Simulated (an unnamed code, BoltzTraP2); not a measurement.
# Band extrema and thermoelectric coefficients of BeH2 (invented, CdI2 type), part 2 of 4

Wanted: the gap, valleys, effective masses and constant-relaxation-time transport of BeH2 (invented, CdI2 type).

unnamed code; DFT PBEsol, scalar-relativistic, plane waves, PAW.

So far, gap on the ground-state mesh (eV): step 2 (a first look on a coarse mesh) 3.77; step 3 (relaxing cell and atoms) 4.48; step 4 (relaxing cell and atoms, k-mesh 12×12×6, smearing width 0.02 eV) 3.82.

### 5. Relaxation

This relaxation starts from the cell in which the run before ended, with a plane-wave basis chosen for that cell.

The input, input.yaml:

```yaml
crystal:
  lattice:
    - [2.3102453253, 2.549e-07, 0.0]
    - [-1.1551228834, 2.0007310132, 0.0]
    - [0.0, 0.0, 4.1069393568]
  atoms:
    - { symbol: Be, position: [0.0, 0.0, 0.0] }
    - { symbol: H, position: [0.3333333333, 0.6666666667, 0.2148181064] }
    - { symbol: H, position: [0.6666666667, 0.3333333333, 0.7851818936] }
kpoints:
  mp_grid: { grid: [12, 12, 6] }
hamiltonian:
  xc: pbesol
scf:
  occupations: { method: gaussian, width: 0.02 }
output:
  forces: true
  stress: true
  eigenvalues: true
relax:
  adjacent_minimum: "off"
  f_tol: 0.005
  max_steps: 80
  cell: { stress_tol: 0.05 }
```

Started as:

```
> dft run input.yaml --threads 2 --pin off --max-ram 5120MiB --backend cpu --events-out ev --progress --plain --runs-dir out
```

Numbers of over 12 decimals in the logs are rounded to 6 here.

Output:

```text
[...]
Crystal: 3 atoms, lattice volume = 18.983 Å³
Basis set: ecut = 420 eV, 373 PW (Γ), exchange–correlation on 32×32×60 points (8 copies of the dense FFT grid, shifted against one another)
Bands: 6, of which v1, the nominal top of the filled ones, is band 2 counted from 1 (1 counted from 0)
Symmetry: 12 space group operations
[...]
k-points: 100 of 864
[...]
--- Relaxed structure (1 steps of the walk, 1 accepted, 1 SCFs on fresh bases) ---
[...]
cell:  # Å, volume = 18.9830 Å³
    - [2.310245, 2.549000720249746e-7, 0.0]
    - [-1.155123, 2.000731, 0.0]
    - [0.0, 0.0, 4.1069393568]
  atoms:
    - { symbol: Be, position: [0.0, 0.0, 0.0] }
    - { symbol: H, position: [0.333333, 0.666667, 0.214818] }
    - { symbol: H, position: [0.666667, 0.333333, 0.785182] }
[key lines of the parts left out:]
SCF converged after 3 iterations
Free energy (F): -121.559715 eV
Fermi energy:    3.029085 eV
P = ⅓ Tr σ = -0.0128 GPa (-0.128 kbar)
```

Run time: 1 s. Hardware: 2 threads of Arm Neoverse V2, shared host; peak memory 0.27 GiB; 1.9 s of CPU time.

Little changed from the start: no atom moved by 0.005 Å and no cell edge by 0.1 %.

Numbers from this step:

| Quantity | Value |
| --- | --- |
| pressure | -0.01285 GPa |

### 6. Tight relaxation

The runs that follow take small differences, which need a base closer to rest than an ordinary relaxation gives.

input.yaml, as its differences from that of step 5:

```diff
@@ -14,3 +14,3 @@
 scf:
-  occupations: { method: gaussian, width: 0.02 }
+  occupations: { method: fixed }
 output:
@@ -21,4 +21,4 @@
   adjacent_minimum: "off"
-  f_tol: 0.005
-  max_steps: 80
-  cell: { stress_tol: 0.05 }
+  f_tol: 0.001
+  max_steps: 60
+  cell: { stress_tol: 0.01 }
```

Output:

```text
[...]
Crystal: 3 atoms, lattice volume = 18.983 Å³
Basis set: ecut = 420 eV, 373 PW (Γ), exchange–correlation on 32×32×60 points (8 copies of the dense FFT grid, shifted against one another)
Bands: 6, of which v1, the nominal top of the filled ones, is band 2 counted from 1 (1 counted from 0)
Symmetry: 12 space group operations
[...]
k-points: 100 of 864
[...]
--- Relaxed structure (3 steps of the walk, 3 accepted, 1 SCFs on fresh bases) ---
[...]
cell:  # Å, volume = 18.9593 Å³
    - [2.310147, 2.5488924572871376e-7, -2.676307756326153e-19]
    - [-1.155074, 2.000646, 1.7842052466553763e-19]
    - [-4.757691215075877e-19, 0, 4.102165]
  atoms:
    - { symbol: Be, position: [0, 0, 0] }
    - { symbol: H, position: [0.333333, 0.666667, 0.215069] }
    - { symbol: H, position: [0.666667, 0.333333, 0.784931] }
[key lines of the parts left out:]
SCF converged after 5 iterations
Free energy (F): -121.559716 eV
Fermi energy:    1.130230 eV
P = ⅓ Tr σ = -0.0005 GPa (-0.005 kbar)
```

The job ended after 1.9 s (2 threads; peak memory 0.27 GiB; 3.4 s of CPU time).

Relaxation path:

```
step  energy less that of the first step (eV)  largest force component (eV/Å)  pressure (GPa)  volume (Å³)
   1                                   0.0000                          0.0001           -0.01        18.98
   2                                   0.0000                          0.0001           -0.01        18.97
   3                                   0.0000                          0.0001            0.00        18.96
  4*                                   0.0000                          0.0001            0.00        18.96
```

Relaxation steps marked * repeat the geometry before them on a plane-wave basis chosen anew for their cell, so energy and pressure can jump there.

The run keeps the 12 symmetry operations that it works with, so distortions that break them were not tested.

```
conventional cell, symmetrised  before  after  change
                         a (Å)   2.310  2.310  -0.0 %
                         b (Å)   2.310  2.310  -0.0 %
                         c (Å)   4.107  4.102  -0.1 %
              volume (Å³/atom)    6.33   6.32  -0.1 %
```

Final coordinates:

```xyz
3
Lattice="2.3101 0.0000 0.0000 -1.1551 2.0006 0.0000 0.0000 0.0000 4.1022" Properties=species:S:1:pos:R:3 pbc="T T T"
Be    0.0000    0.0000    0.0000
H     0.0000    1.3338    0.8822
H     1.1551    0.6669    3.2199
```

This step gave:

- pressure: -5.33e-4 GPa
- volume per atom: 6.320 Å³
- gap on the ground-state mesh: 3.815 eV
- direct gap on the ground-state mesh: 4.193 eV

The cell shrank by 0.1 % in volume.

### 7. Bands over the whole zone

A mesh of 18×18×10 points at fixed density shows where the extrema lie and feeds the interpolation.

The input, input.yaml:

```yaml
crystal:
  lattice:
    - [2.3101472029, 2.549e-07, 0.0]
    - [-1.1550738222, 2.0006460368, 0.0]
    - [0.0, 0.0, 4.102165497]
  atoms:
    - { symbol: Be, position: [0.0, 0.0, 0.0] }
    - { symbol: H, position: [0.3333333333, 0.6666666667, 0.2150686024] }
    - { symbol: H, position: [0.6666666667, 0.3333333333, 0.7849313976] }
kpoints:
  mp_grid: { grid: [12, 12, 6] }
  band_path:
    path:
      - [[0.0, 0.0, 0.0], [0.5, 0.0, 0.0], [0.33333333, 0.33333333, 0.0], [0.0, 0.0, 0.0], [0.0, 0.0, 0.5], [0.5, 0.0, 0.5], [0.33333333, 0.33333333, 0.5], [0.0, 0.0, 0.5]]
      - [[0.5, 0.0, 0.5], [0.5, 0.0, 0.0]]
      - [[0.33333333, 0.33333333, 0.5], [0.33333333, 0.33333333, 0.0]]
    npoints: 8
hamiltonian:
  xc: pbesol
scf:
  occupations: { method: gaussian, width: 0.01 }
  n_extra_bands: 9
output:
  eigenvalues: true
  boltztrap: { nscf_kmesh: [18, 18, 10] }
checkpoint:
  read: start.run
  write: ck
  compress: false
  write_wavefunctions: false
  write_every: 100000
```

Output:

```text
Warning: checkpoint.read: basis.xc_grid differs: saved 2, current 1 (points along each axis for each point of the dense box; where the key is left out runs that use forces, runs that use the stress, dielectric runs by a finite field, finite-displacement phonons, runs of phonons.displacement_patterns under a GGA or a meta-GGA, phonons by method: dfpt, dielectric runs by the response, runs on support functions, runs on [...]
[...]
Crystal: 3 atoms, lattice volume = 18.959 Å³
Basis set: ecut = 420 eV, 373 PW (Γ)
Bands: 11, of which v1, the nominal top of the filled ones, is band 2 counted from 1 (1 counted from 0)
Symmetry: 12 space group operations
[...]
k-points: 100 of 864
[...]
SCF iter   2: F=-121.559676 eV  HF=-121.559676 eV  |F-HF|=1.09e-11  |Δ(HF+E_count)|=  8.80e-10  Δρ=5.94e-7  dr2=2.31e-11  ethr=1.34e-11  ⟨swp⟩=3.0  Hψ=2875  notcnv=0
SCF 1 converged in 2 iterations: F = -121.559676 eV  dr2 = 2.31e-11
[...]
NSCF: frozen V_eff on 75 k-points
[...]
SCF converged after 2 iterations
Free energy (F): -121.559676 eV
[...]
Internal energy: -121.559676 eV  (E = F + TS)
E sigma→0 (E₀):  -121.559676 eV
Fermi energy:    3.037647 eV
[...]
--- Band table (eV; the first three rows and the last of 100) ---
  k-point 0: bands = [-8.6796, -2.9755, 5.6076, 19.2515, 19.2515, 21.8011, ... 5 higher]
  k-point 1: bands = [-8.5516, -3.4588, 6.5950, 19.2652, 19.2652, 20.5875, ... 5 higher]
  k-point 2: bands = [-8.2435, -4.3490, 9.0370, 16.5635, 19.2924, 19.2924, ... 5 higher]
  k-point 99: bands = [-0.6772, -0.6772, 8.3809, 8.4452, 8.4452, 8.8584, ... 5 higher]
```

Wall time 1.5 s (2 threads); peak memory 0.25 GiB; 2.7 s of CPU time.

Electronic bands along the path, in eV, zero at the Fermi level of the run; v1 is the highest filled band, c1 the lowest empty one:

```
    point      v2     v1    c1     c2     c3     c4
        Γ  -11.72  -6.01  2.57  16.21  16.21  18.76
        M   -6.57  -2.34  4.04   4.49   9.60  10.65
        K   -3.90  -3.90  4.72   6.84   7.18   7.18
        Γ  -11.72  -6.01  2.57  16.21  16.21  18.76
        A  -11.09  -7.83  8.55  10.42  16.27  16.27
        L   -6.31  -2.29  2.38   3.33  10.77  14.18
        H   -3.71  -3.71  5.34   5.41   5.41   5.82
        A  -11.09  -7.83  8.55  10.42  16.27  16.27
jump to L   -6.31  -2.29  2.38   3.33  10.77  14.18
        M   -6.57  -2.34  4.04   4.49   9.60  10.65
jump to H   -3.71  -3.71  5.34   5.41   5.41   5.82
        K   -3.90  -3.90  4.72   6.84   7.18   7.18
```

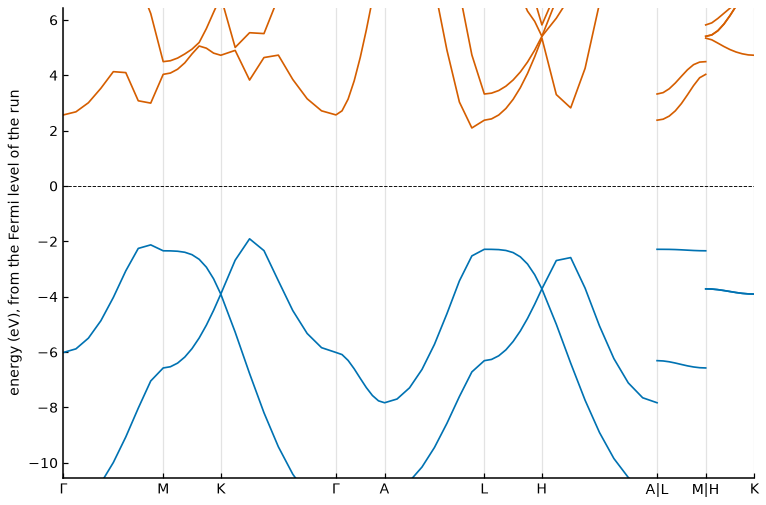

Electronic bands along the path; lines of filled and empty bands in two colours.

The path shows an indirect gap of 4.00 eV (valence top between K and Γ, conduction bottom between A and L). The least direct gap is 4.62 eV.

### 8. Locating the extrema

An extremum need not lie on a mesh point. Small steps around each candidate give slope and curvature, and a Newton step moves towards the true extremum.

input.yaml, the sections that differ from step 7:

```yaml
kpoints:
  mp_grid: { grid: [12, 12, 6] }
output:
  eigenvalues: true
  eigenstates:
    kpoints:
      - [0.0, 0.444444444, -0.4]
      - [0.028157655, 0.430365614, -0.4]
      - [3.0e-09, 0.468829687, -0.4]
      - [0.0, 0.444444444, -0.35]
      - [0.019910471, 0.451732179, -0.4]
      - [0.019910466, 0.417246238, -0.4]
      - [0.019910469, 0.434489208, -0.364644661]
      - [0.019910469, 0.434489208, -0.435355339]
      [... 49 more points cut here ...]
# crystal, hamiltonian, scf, checkpoint: as in step 7
```

Output:

```text
[...]
Crystal: 3 atoms, lattice volume = 18.959 Å³
Basis set: ecut = 420 eV, 373 PW (Γ)
Bands: 11, of which v1, the nominal top of the filled ones, is band 2 counted from 1 (1 counted from 0)
Symmetry: 12 space group operations
[...]
k-points: 100 of 864
[...]
SCF iter   2: F=-121.559676 eV  HF=-121.559676 eV  |F-HF|=1.09e-11  |Δ(HF+E_count)|=  8.80e-10  Δρ=5.94e-7  dr2=2.31e-11  ethr=1.34e-11  ⟨swp⟩=3.0  Hψ=2875  notcnv=0
SCF 1 converged in 2 iterations: F = -121.559676 eV  dr2 = 2.31e-11
[...]
SCF converged after 2 iterations
Free energy (F): -121.559676 eV
[...]
Internal energy: -121.559676 eV  (E = F + TS)
E sigma→0 (E₀):  -121.559676 eV
Fermi energy:    3.037647 eV
[...]
--- Band table (eV; the first three rows and the last of 100) ---
  k-point 0: bands = [-8.6796, -2.9755, 5.6076, 19.2515, 19.2515, 21.8011, ... 5 higher]
  k-point 1: bands = [-8.5516, -3.4588, 6.5950, 19.2652, 19.2652, 20.5875, ... 5 higher]
  k-point 2: bands = [-8.2435, -4.3490, 9.0370, 16.5635, 19.2924, 19.2924, ... 5 higher]
  k-point 99: bands = [-0.6772, -0.6772, 8.3809, 8.4452, 8.4452, 8.8584, ... 5 higher]
```

It took 0.72 s on 2 threads; peak memory 0.25 GiB.

### 9. Search between mesh points

input.yaml, the sections that differ from step 8:

```yaml
output:
  eigenvalues: true
  eigenstates:
    kpoints:
      - [0.0, 0.436571177, -0.340196156]
      - [0.009385885, 0.431878234, -0.340196156]
      - [1.0e-09, 0.444699591, -0.340196156]
      - [0.0, 0.436571177, -0.323529489]
      - [0.006636824, 0.439000422, -0.340196156]
      - [0.006636822, 0.427505108, -0.340196156]
      - [0.006636823, 0.433252765, -0.328411043]
      - [0.006636823, 0.433252765, -0.351981269]
      [... 49 more points cut here ...]
# crystal, kpoints, hamiltonian, scf, checkpoint: as in step 8
```

Output:

```text
[...]
Crystal: 3 atoms, lattice volume = 18.959 Å³
Basis set: ecut = 420 eV, 373 PW (Γ)
Bands: 11, of which v1, the nominal top of the filled ones, is band 2 counted from 1 (1 counted from 0)
Symmetry: 12 space group operations
[...]
k-points: 100 of 864
[...]
SCF iter   2: F=-121.559676 eV  HF=-121.559676 eV  |F-HF|=1.09e-11  |Δ(HF+E_count)|=  8.80e-10  Δρ=5.94e-7  dr2=2.31e-11  ethr=1.34e-11  ⟨swp⟩=3.0  Hψ=2875  notcnv=0
SCF 1 converged in 2 iterations: F = -121.559676 eV  dr2 = 2.31e-11
[...]
SCF converged after 2 iterations
Free energy (F): -121.559676 eV
[...]
Internal energy: -121.559676 eV  (E = F + TS)
E sigma→0 (E₀):  -121.559676 eV
Fermi energy:    3.037647 eV
[...]
--- Band table (eV; the first three rows and the last of 100) ---
  k-point 0: bands = [-8.6796, -2.9755, 5.6076, 19.2515, 19.2515, 21.8011, ... 5 higher]
  k-point 1: bands = [-8.5516, -3.4588, 6.5950, 19.2652, 19.2652, 20.5875, ... 5 higher]
  k-point 2: bands = [-8.2435, -4.3490, 9.0370, 16.5635, 19.2924, 19.2924, ... 5 higher]
  k-point 99: bands = [-0.6772, -0.6772, 8.3809, 8.4452, 8.4452, 8.8584, ... 5 higher]
```

Run time: 0.73 s. Hardware: 2 threads; peak memory 0.25 GiB; 1.3 s of CPU time.

### 10. Curvature at the band edges

The curvature is taken from levels at small steps around each extremum, in 13 directions and at two step lengths.

input.yaml, the sections that differ from step 9:

```yaml
output:
  eigenvalues: true
  eigenstates:
    kpoints:
      - [0.0, 0.436096359, -0.339033413]
      - [0.002941371, 0.434625673, -0.339033413]
      - [0.0, 0.43864366, -0.339033413]
      - [0.0, 0.436096359, -0.333810374]
      - [0.002079863, 0.436857641, -0.339033413]
      - [0.002079863, 0.433255213, -0.339033413]
      - [0.002079863, 0.435056427, -0.335340167]
      - [0.002079863, 0.435056427, -0.34272666]
      [... 204 more points cut here ...]
# crystal, kpoints, hamiltonian, scf, checkpoint: as in step 9
```

Output:

```text
[...]
Crystal: 3 atoms, lattice volume = 18.959 Å³
Basis set: ecut = 420 eV, 373 PW (Γ)
Bands: 11, of which v1, the nominal top of the filled ones, is band 2 counted from 1 (1 counted from 0)
Symmetry: 12 space group operations
[...]
k-points: 100 of 864
[...]
SCF iter   2: F=-121.559676 eV  HF=-121.559676 eV  |F-HF|=1.09e-11  |Δ(HF+E_count)|=  8.80e-10  Δρ=5.94e-7  dr2=2.31e-11  ethr=1.34e-11  ⟨swp⟩=3.0  Hψ=2875  notcnv=0
SCF 1 converged in 2 iterations: F = -121.559676 eV  dr2 = 2.31e-11
[...]
SCF converged after 2 iterations
Free energy (F): -121.559676 eV
[...]
Internal energy: -121.559676 eV  (E = F + TS)
E sigma→0 (E₀):  -121.559676 eV
Fermi energy:    3.037647 eV
[...]
--- Band table (eV; the first three rows and the last of 100) ---
  k-point 0: bands = [-8.6796, -2.9755, 5.6076, 19.2515, 19.2515, 21.8011, ... 5 higher]
  k-point 1: bands = [-8.5516, -3.4588, 6.5950, 19.2652, 19.2652, 20.5875, ... 5 higher]
  k-point 2: bands = [-8.2435, -4.3490, 9.0370, 16.5635, 19.2924, 19.2924, ... 5 higher]
  k-point 99: bands = [-0.6772, -0.6772, 8.3809, 8.4452, 8.4452, 8.8584, ... 5 higher]
```

Run time: 1.1 s. Hardware: 2 threads; peak memory 0.25 GiB.

Numbers from this step:

| Quantity | Value |
| --- | --- |
| gap | 3.712 eV |
| least direct gap at the extrema | 4.085 eV |

Principal masses from central differences at 0.008 and 0.03 1/Å; none where several bands meet, where no mass tensor could be fitted or where the gap at the point is too small for a parabola; further search points (duplicates, points on the flank of a listed extremum, points without a mass tensor) are left out. Band extrema:

```
      band           point      k1      k2        k3  valleys in the zone  degeneracy  E - E_VBM (eV)  direct gap there (eV)  m1 (m_e)  m2 (m_e)  m3 (m_e)  DOS mass of one valley (m_e)  conductivity mass (m_e)  non-parabolicity (1/eV)
conduction  (0,0.44,-0.34)       0  0.4361    -0.339                    6           1           3.712                  4.085     0.149     0.896      1.39                         0.571                    0.352                        -
conduction               Γ       0       0         0                    1           1            4.46                  8.583     0.235      1.31      1.32                         0.741                     0.52                        -
   valence        Γ-K 0.73  0.2433   0.244  -7.00e-4                    6           1               0                  5.717     0.275      1.06      6.11                          1.21                    0.632                        -
```

Cartesian directions of the cell. Directional masses, by row:

```
      band           point  branch from the edge  offset from the edge (eV)  m along 100 (m_e)  m along 010 (m_e)  m along 001 (m_e)  m along 110 (m_e)  m along 101 (m_e)  m along 011 (m_e)  m along 111 (m_e)
conduction  (0,0.44,-0.34)                     1                          0                1.4              0.155               0.69               0.28               0.92              0.195              0.273
conduction               Γ                     1                          0               1.31               1.32              0.235               1.31              0.399              0.399               0.52
   valence        Γ-K 0.73                     1                          0              0.881              0.356               1.24              0.293                1.4              0.511              0.403
```

The refined gap is 3.712 eV, 103 meV under the value on the ground-state mesh, which misses an extremum.

(Part 2 of 4 ends here.)

[Launcher and loader lines and one remark on files are left out of these logs.]

[Logs are printed without paths, hosts, clocks, repeated set-up lines and the standing remarks that a program may print on its own settings, such as how far it seeks lower states.]

[Hosts, paths, dates, database ids (printed as entryN), source tags and the programs' standing remarks are cut or masked in the printed files.]
